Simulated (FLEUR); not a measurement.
**How the basis cutoff moves the magnetism of 1 ML Co on Os(0001), hcp site, 2 substrate layers**

Wanted: the cheapest choice of the basis cutoff that holds the magnetic results of 1 ML Co on Os(0001), hcp site, 2 substrate layers.

Main program and level: FLEUR MaX-R8.1; LDA (VWN); all-electron FLAPW film, Dirac cores, scalar-relativistic bands.

## Step 1: The starting structure

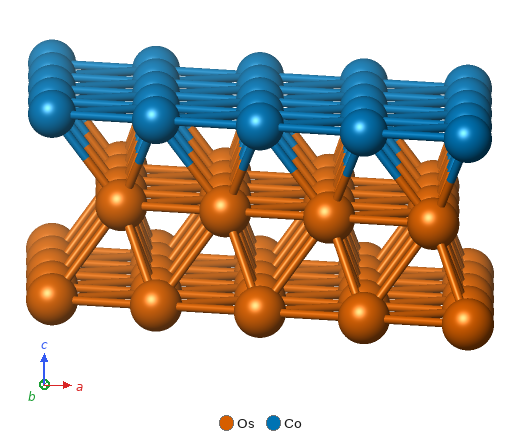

The cell as given, nearly edge on (osmium orange, cobalt blue). 4×4×1 cells are drawn. Some periodic images of atoms are drawn too.

The cell holds 3 atoms: 2 Os and 1 Co. Its edges and angles: a = 2.734 Å, b = 2.734 Å, c = 18.247 Å, α = 90.0°, β = 90.0°, γ = 120.0°. Pseudomorphic film on a typed substrate lattice, hard-sphere layer spacings, unrelaxed. Vacuum lies along c.

## Step 2: Rung 1 (Kmax 2.16 1/bohr), start ferro +

The ladder starts at a small basis and climbs, to see from where on the results stand still.

inpgen writes inp.xml from crystal.txt; cutoffs, mixing, functional, smearing and local orbitals are then set in the file. The k list default-1 (kpts.xml, not shown) is a Γ-centred 12×12×1 mesh; where the ranks do not divide the number of points, some are split in two of half the weight.

inp.xml

```
<?xml version="1.0" encoding="UTF-8" standalone="no"?>
<fleurInput fleurInputVersion="0.39">
   <comment>
      CoOs2
   </comment>
   <calculationSetup>
      <cutoffs Kmax="2.16" Gmax="6.5" GmaxXC="6.5" numbands="0"/>
      <scfLoop itmax="120" minDistance="0.00002" maxIterBroyd="15" imix="Anderson" alpha="0.03" precondParam="0.0" spinf="2.0" sdNocoIR="T"/>
      <coreElectrons ctail="T" frcor="F" kcrel="0" coretail_lmax="0"/>
      <xcFunctional name="vwn" relativisticCorrections="F"/>
      <magnetism jspins="2"/>
      <soc l_soc="F" theta="0.0" phi="0.0" spav="F"/>
      <expertModes spex="0" secvar="F"/>
      <geometryOptimization l_f="F" forcealpha="1.0" forcemix="BFGS" epsdisp="0.00001" epsforce="0.00001"/>
      <ldaU l_linMix="F" mixParam="0.05" spinf="1.0"/>
   </calculationSetup>
   <cell>
      <bzIntegration valenceElectrons="45.0" mode="hist" fermiSmearingEnergy="0.00183747">
         <kPointListSelection listName="default-1"/>
         <xi:include xmlns:xi="http://www.w3.org/2001/XInclude" href="kpts.xml"> </xi:include>
      </bzIntegration>
      <xi:include xmlns:xi="http://www.w3.org/2001/XInclude" href="sym.xml"> </xi:include>
      <filmLattice scale="1.0" dVac="13.53" dTilda="16.03">
         <bravaisMatrixFilm>
            <row-1>    5.1667001356448914     0.0000000143052268</row-1>
            <row-2>   -2.5833500802096001     4.4744935640505812</row-2>
         </bravaisMatrixFilm>
         <vacuumEnergyParameters vacuum="1" spinUp="-.25" spinDown="-.25"/>
         <vacuumEnergyParameters vacuum="2" spinUp="-.25" spinDown="-.25"/>
      </filmLattice>
   </cell>
   <atomSpecies>
      <species name="Osmium (Os)" element="Os" atomicNumber="76">
         <mtSphere radius="2.35" gridPoints="777" logIncrement="0.017"/>
         <atomicCutoffs lmax="8" lnonsphr="6"/>
         <electronConfig flipSpins="F">
            <coreConfig>(1s1/2) (2s1/2) (2p1/2) (2p3/2) (3s1/2) (3p1/2) (3p3/2) (4s1/2) (3d3/2) (3d5/2) (4p1/2) (4p3/2) (5s1/2) (4d3/2) (4d5/2) (4f5/2) (4f7/2)</coreConfig>
            <valenceConfig>(5p1/2) (5p3/2) (6s1/2) (5d3/2) (5d5/2)</valenceConfig>
            <stateOccupation state="(5d3/2)" spinUp="1.200000" spinDown="1.200000"/>
            <stateOccupation state="(5d5/2)" spinUp="1.800000" spinDown="1.800000"/>
         </electronConfig>
         <energyParameters s="6" p="6" d="5" f="5"/>
         <lo type="SCLO" l="1" n="5" eDeriv="0"/>
      </species>
      <species name="Cobalt (Co2.000" element="Co" atomicNumber="27">
         <mtSphere radius="2.35" gridPoints="777" logIncrement="0.016"/>
         <atomicCutoffs lmax="8" lnonsphr="6"/>
         <electronConfig flipSpins="F">
            <coreConfig>(1s1/2) (2s1/2) (2p1/2) (2p3/2)</coreConfig>
            <valenceConfig>(3s1/2) (3p1/2) (3p3/2) (4s1/2) (3d3/2) (3d5/2)</valenceConfig>
            <stateOccupation state="(3d3/2)" spinUp="1.5" spinDown="1.3"/>
            <stateOccupation state="(3d5/2)" spinUp="3.0" spinDown="1.2"/>
         </electronConfig>
         <energyParameters s="4" p="4" d="3" f="4"/>
         <lo type="SCLO" l="0" n="3" eDeriv="0"/>
         <lo type="SCLO" l="1" n="3" eDeriv="0"/>
      </species>
   </atomSpecies>
   <atomGroups>
      <atomGroup species="Osmium (Os)">
         <filmPos label="                   1">.0000000000 .0000000000 -4.0130478001</filmPos>
         <force calculate="T" relaxXYZ="TTT"/>
      </atomGroup>
      <atomGroup species="Osmium (Os)">
         <filmPos label="                   2">-1.000/3.000 1.000/3.000 .0684818090</filmPos>
         <force calculate="T" relaxXYZ="TTT"/>
      </atomGroup>
      <atomGroup species="Cobalt (Co2.000">
         <filmPos label="                   3">.0000000000 .0000000000 4.0130478001</filmPos>
         <force calculate="T" relaxXYZ="TTT"/>
      </atomGroup>
   </atomGroups>
   <output dos="F" band="F" slice="F">
      <bandDOS minEnergy="-.5*Htr" maxEnergy="0.5*Htr" sigma="0.015" storeEVData="T"/>
      <plotting iplot="0" polar="F">
         <plot TwoD="T" vec1="  1.0  0.0  0.0" vec2="  0.0  1.0  0.0" vec3="  0.0  0.0  1.0" zero="  0.0  0.0 -0.5" file="plot"/>
      </plotting>
      <moessbauerParams electricFieldGradient="F" isomerShift="F" coreHyperfine="F" valenceHyperfine="F"/>
   </output>
</fleurInput>
```

crystal.txt

```
CoOs2
&input film=T cartesian=F /
2.73409996739  0.00000000757  0.00000000000
-1.36704999025  2.36780002446  0.00000000000
0.00000000000  0.00000000000  1.00000000000
1.8897261246
1.0 1.0 1.0

3
76 0.00000000000  0.00000000000  -4.01304780007
76 0.66666666667  0.33333333333  0.06848180900
27 0.00000000000  0.00000000000  4.01304780007 : 2.000

&kpt div1=12 div2=12 div3=1 gamma=T /
```

Run with:

```
$ OMP_NUM_THREADS=1 inpgen -f crystal.txt > inpgen.log  # inp.xml is then edited as shown
$ OMP_NUM_THREADS=1 mpirun -n 4 fleur_MPI > fleur.log
```

Output:

```text
Welcome to FLEUR        (www.flapw.de)
      MaX-Release 8.1          (www.max-centre.eu)

 ========== k-point set info ==========
 Selected k-point list: default-1
 k-point list type: mesh
 0 x 0 x 0
 Number of k points: 20

 ------------Calculation Setup---------------------------
 Number of MPI-tasks      :            4
 Number of PE/node        :            4
 Number of OMP-threads    :            1
 k-points in parallel     :            4
 pe's per k-point         :            1
 No of k-point loops      :            5
 Eigenvalue solver        :       lapack
 Number of basis functions:           88
 Approximate size of matrices (H+S) per k-point:         0.000 GB
 --------------------------------------------------------
 Iteration:     1   Distance:      45.55656533 me/bohr^3
 Iteration:     2   Distance:      38.34278478 me/bohr^3
 Iteration:     3   Distance:      37.86181776 me/bohr^3
 Iteration:     4   Distance:      34.36022398 me/bohr^3
 Iteration:     5   Distance:      30.63217464 me/bohr^3
 Iteration:     6   Distance:      17.08190318 me/bohr^3
 Iteration:     7   Distance:      17.26214356 me/bohr^3
 Iteration:     8   Distance:      15.49479817 me/bohr^3
 Iteration:     9   Distance:      10.99413843 me/bohr^3
 Iteration:    10   Distance:      10.70080644 me/bohr^3
[... 46 iterations left out ...]
 Iteration:    57   Distance:       0.00021817 me/bohr^3
 Iteration:    58   Distance:       0.00021486 me/bohr^3
 Iteration:    59   Distance:       0.00021345 me/bohr^3
 Iteration:    60   Distance:       0.00015260 me/bohr^3
 Iteration:    61   Distance:       0.00011037 me/bohr^3
 Iteration:    62   Distance:       0.00007563 me/bohr^3
 Iteration:    63   Distance:       0.00006297 me/bohr^3
 Iteration:    64   Distance:       0.00004786 me/bohr^3
 Iteration:    65   Distance:       0.00004499 me/bohr^3
 Iteration:    66   Distance:       0.00001859 me/bohr^3

 ********************************************************************
 Run finished successfully
 Stop message:
   all done
 ********************************************************************

--- out.xml (last complete iteration) ---
<iteration numberForCurrentRun="   66" overallNumber="   66">
         [... left out ...]
         <bandgap value="0.0000019039" units="eV"/>
         <sumValenceSingleParticleEnergies value="-53.4760832173" units="Htr"/>
         <FermiEnergy value="-0.1958846216" units="Htr"/>
         <valenceDensity>
            <mtCharges spin="1">
               <mtCharge atomType="1" total="5.4628326" s="0.2261011" p="3.0975457" d="2.0887461" f="0.0298071"/>
               <mtCharge atomType="2" total="5.4558456" s="0.2219173" p="3.1184189" d="2.0434469" f="0.0449114"/>
               <mtCharge atomType="3" total="7.8799969" s="1.1854131" p="3.0953133" d="3.5669097" f="0.0173182"/>
            </mtCharges>
            <mtCharges spin="2">
               <mtCharge atomType="1" total="5.4628314" s="0.2261010" p="3.0975457" d="2.0887450" f="0.0298071"/>
               <mtCharge atomType="2" total="5.4558454" s="0.2219173" p="3.1184189" d="2.0434467" f="0.0449114"/>
               <mtCharge atomType="3" total="7.8799990" s="1.1854131" p="3.0953133" d="3.5669117" f="0.0173182"/>
            </mtCharges>
            <spinDependentCharge spin="1" total="22.5000005" interstitial="3.5916392" mtSpheres="18.7986751" vacuum1="0.0323415" vacuum2="0.0773446"/>
            <spinDependentCharge spin="2" total="22.5000008" interstitial="3.5916389" mtSpheres="18.7986758" vacuum1="0.0323415" vacuum2="0.0773446"/>
            <totalCharge value="45.0000012928"/>
         </valenceDensity>
         [... left out ...]
         <magneticMomentsInMTSpheres units="muBohr">
            <globalMagMoment atomType="1" vec="0.00000   0.00000   0.00000"/>
            <localMagMoment atomType="1" vec="0.00000   0.00000   0.00000"/>
            <globalMagMoment atomType="2" vec="0.00000   0.00000   0.00000"/>
            <localMagMoment atomType="2" vec="0.00000   0.00000   0.00000"/>
            <globalMagMoment atomType="3" vec="0.00000   0.00000   0.00000"/>
            <localMagMoment atomType="3" vec="0.00000   0.00000   0.00000"/>
         </magneticMomentsInMTSpheres>
         [... left out ...]
         <totalEnergy value="   -35933.6874761149" units="Htr">
            <sumOfEigenvalues value="   -22119.8823012925">
               <coreElectrons value="-22066.4062180752"/>
               <valenceElectrons value="-53.4760832173"/>
            </sumOfEigenvalues>
            <densityCoulombPotentialIntegral value="-61784.2702869919"/>
            <densityEffectivePotentialIntegral value="-62738.4166427964"/>
            <chargeDenXCDenIntegral value="-718.9432926963"/>
            <FockExchangeEnergyValence value="0.0000000000"/>
            <FockExchangeEnergyCore value="0.0000000000"/>
         [... left out ...]
            <tkbTimesEntropy value="0.0007240198"/>
            <freeEnergy value="-35933.6882001347"/>
            <extrapolationTo0K value="-35933.6878381248"/>
         </totalEnergy>
         <densityConvergence units="me/bohr^3">
            <chargeDensity spin="1" distance="0.0000159926"/>
            <chargeDensity spin="2" distance="0.0000089378"/>
            <overallChargeDensity distance="0.0000180507"/>
            <spinDensity distance="0.0000185868"/>
         </densityConvergence>
      </iteration>
```

Wall time 22 s (4 MPI ranks of Intel Xeon 6975P-C (Granite Rapids), shared host); peak memory 0.28 GiB.

The spin moment in the muffin-tin sphere vanishes on all atoms.

This step gave:

```yaml
free_energy: -977805.4689 eV
program_s_band_gap_on_this_mesh_in_a_metal_only_a_level_spacing: 1.90e-6 eV
final_state: non-magnetic
```

After 66 cycles the seed has died away: no moment is left.

## Step 3: Rung 1 (Kmax 2.16 1/bohr), start antiferro q=(0,1/2,0) +-

The second start gives the energy difference between the two end states, the quantity that is followed up the ladder. Its q is in fractions of the primitive cell's reciprocal vectors.

The k list default-1 (kpts.xml, not shown) is a Γ-centred 12×6×1 mesh.

inp.xml, as its differences from that of step 2:

```diff
@@ -17,3 +17,3 @@
    <cell>
-      <bzIntegration valenceElectrons="45.0" mode="hist" fermiSmearingEnergy="0.00183747">
+      <bzIntegration valenceElectrons="90.0" mode="hist" fermiSmearingEnergy="0.00183747">
          <kPointListSelection listName="default-1"/>
@@ -24,4 +24,4 @@
          <bravaisMatrixFilm>
-            <row-1>    5.1667001356448914     0.0000000143052268</row-1>
-            <row-2>   -2.5833500802096001     4.4744935640505812</row-2>
+            <row-1>    5.1667001972688604     0.0000000000000000</row-1>
+            <row-2>   -5.1667001972688604     8.9489870356557599</row-2>
          </bravaisMatrixFilm>
@@ -57,2 +57,15 @@
       </species>
+      <species name="Cobalt (Co-2.000" element="Co" atomicNumber="27">
+         <mtSphere radius="2.35" gridPoints="777" logIncrement="0.016"/>
+         <atomicCutoffs lmax="8" lnonsphr="6"/>
+         <electronConfig flipSpins="F">
+            <coreConfig>(1s1/2) (2s1/2) (2p1/2) (2p3/2)</coreConfig>
+            <valenceConfig>(3s1/2) (3p1/2) (3p3/2) (4s1/2) (3d3/2) (3d5/2)</valenceConfig>
+            <stateOccupation state="(3d3/2)" spinUp="1.3" spinDown="1.5"/>
+            <stateOccupation state="(3d5/2)" spinUp="1.2" spinDown="3.0"/>
+         </electronConfig>
+         <energyParameters s="4" p="4" d="3" f="4"/>
+         <lo type="SCLO" l="0" n="3" eDeriv="0"/>
+         <lo type="SCLO" l="1" n="3" eDeriv="0"/>
+      </species>
    </atomSpecies>
@@ -64,3 +77,11 @@
       <atomGroup species="Osmium (Os)">
-         <filmPos label="                   2">-1.000/3.000 1.000/3.000 .0684818090</filmPos>
+         <filmPos label="                   2">.0000000000 1.000/2.000 -4.0130478001</filmPos>
+         <force calculate="T" relaxXYZ="TTT"/>
+      </atomGroup>
+      <atomGroup species="Osmium (Os)">
+         <filmPos label="                   3">-1.000/3.000 1.000/6.000 .0684818090</filmPos>
+         <force calculate="T" relaxXYZ="TTT"/>
+      </atomGroup>
+      <atomGroup species="Osmium (Os)">
+         <filmPos label="                   4">-1.000/3.000 -1.000/3.000 .0684818090</filmPos>
          <force calculate="T" relaxXYZ="TTT"/>
@@ -68,3 +89,7 @@
       <atomGroup species="Cobalt (Co2.000">
-         <filmPos label="                   3">.0000000000 .0000000000 4.0130478001</filmPos>
+         <filmPos label="                   5">.0000000000 .0000000000 4.0130478001</filmPos>
+         <force calculate="T" relaxXYZ="TTT"/>
+      </atomGroup>
+      <atomGroup species="Cobalt (Co-2.000">
+         <filmPos label="                   6">.0000000000 1.000/2.000 4.0130478001</filmPos>
          <force calculate="T" relaxXYZ="TTT"/>
```

crystal.txt

```
CoOs2
&input film=T cartesian=F /
2.73410000000  0.00000000000  0.00000000000
-2.73410000000  4.73560000000  0.00000000000
0.00000000000  0.00000000000  1.00000000000
1.8897261246
1.0 1.0 1.0

6
76 0.00000000000  0.00000000000  -4.01304780007
76 0.00000000000  0.50000000000  -4.01304780007
76 0.66666650000  0.16666650000  0.06848180900
76 0.66666650000  0.66666650000  0.06848180900
27 0.00000000000  0.00000000000  4.01304780007 : 2.000
27 0.00000000000  0.50000000000  4.01304780007 : -2.000

&kpt div1=12 div2=6 div3=1 gamma=T /
```

Output:

```text
[banner, memory and clock lines left out]
Welcome to FLEUR        (www.flapw.de)
      MaX-Release 8.1          (www.max-centre.eu)

 ========== k-point set info ==========
 Selected k-point list: default-1
 k-point list type: mesh
 0 x 0 x 0
 Number of k points: 40

 [... set-up left out ...]
 Iteration:     1   Distance:      45.07044743 me/bohr^3
 Iteration:     2   Distance:      38.52959708 me/bohr^3
 Iteration:     3   Distance:      36.95782246 me/bohr^3
 Iteration:     4   Distance:      34.01291231 me/bohr^3
 Iteration:     5   Distance:      29.83299935 me/bohr^3
 Iteration:     6   Distance:      14.01978241 me/bohr^3
 Iteration:     7   Distance:      15.19773714 me/bohr^3
 Iteration:     8   Distance:      22.08926669 me/bohr^3
[... lines left out ...]
[... 59 iterations left out ...]
[... lines left out ...]
 Iteration:    74   Distance:       0.00004264 me/bohr^3
 Iteration:    75   Distance:       0.00004141 me/bohr^3
 Iteration:    76   Distance:       0.00003428 me/bohr^3
 Iteration:    77   Distance:       0.00002514 me/bohr^3
 Iteration:    78   Distance:       0.00003868 me/bohr^3
 Iteration:    79   Distance:       0.00001735 me/bohr^3

 ********************************************************************
 Run finished successfully
 Stop message:
   all done
 ********************************************************************

--- out.xml (last complete iteration) ---
<iteration numberForCurrentRun="   79" overallNumber="   79">
         [... left out ...]
         <bandgap value="0.0000000000" units="eV"/>
         <sumValenceSingleParticleEnergies value="-106.9521572609" units="Htr"/>
         <FermiEnergy value="-0.1958845225" units="Htr"/>
         [... left out ...]
         <magneticMomentsInMTSpheres units="muBohr">
            <globalMagMoment atomType="1" vec="0.00000   0.00000   0.00000"/>
            <globalMagMoment atomType="2" vec="0.00000   0.00000   0.00000"/>
            <globalMagMoment atomType="3" vec="0.00000   0.00000   0.00000"/>
            <globalMagMoment atomType="4" vec="0.00000   0.00000   0.00000"/>
            <globalMagMoment atomType="5" vec="0.00000   0.00000   0.00000"/>
            <globalMagMoment atomType="6" vec="0.00000   0.00000   0.00000"/>
         </magneticMomentsInMTSpheres>
         [... left out ...]
         <totalEnergy value="   -71867.3749521286" units="Htr">
            <sumOfEigenvalues value="   -44239.7645724406">
               <coreElectrons value="-44132.8124151797"/>
               <valenceElectrons value="-106.9521572609"/>
            </sumOfEigenvalues>
            <densityCoulombPotentialIntegral value="-123568.5405530222"/>
            <densityEffectivePotentialIntegral value="-125476.8332647527"/>
            <chargeDenXCDenIntegral value="-1437.8865854852"/>
            <FockExchangeEnergyValence value="0.0000000000"/>
            <FockExchangeEnergyCore value="0.0000000000"/>
         [... left out ...]
            <atomTypeDependentContributions atomType="4">
[... rest left out ...]
```

Wall time 3.2 min (4 MPI ranks); peak memory 1.1 GiB; 13 min of CPU time.

The spin moment in the muffin-tin sphere vanishes on all atoms.

Read from the output:

```yaml
free_energy: -1955610.9377 eV
program_s_band_gap_on_this_mesh_in_a_metal_only_a_level_spacing: 0 eV
final_state: non-magnetic
```

This start lies +0.0 meV a seeded atom from the first; its moments have collapsed.

(Part 1 of 4 ends here.)

[Logs and program files are shortened in this print: banners, set-up blocks, solver, clock and traceback lines can be left out without a mark of their own.]

[Logs are printed without paths, hosts, clocks, repeated set-up lines and the standing remarks that a program may print on its own settings, such as how far it seeks lower states.]

[Hosts, paths, dates, database ids (printed as entryN), source tags and the programs' standing remarks are cut or masked in the printed files.]

[Where a cell is said to come from a database of computed structures, the database is the Materials Project.]
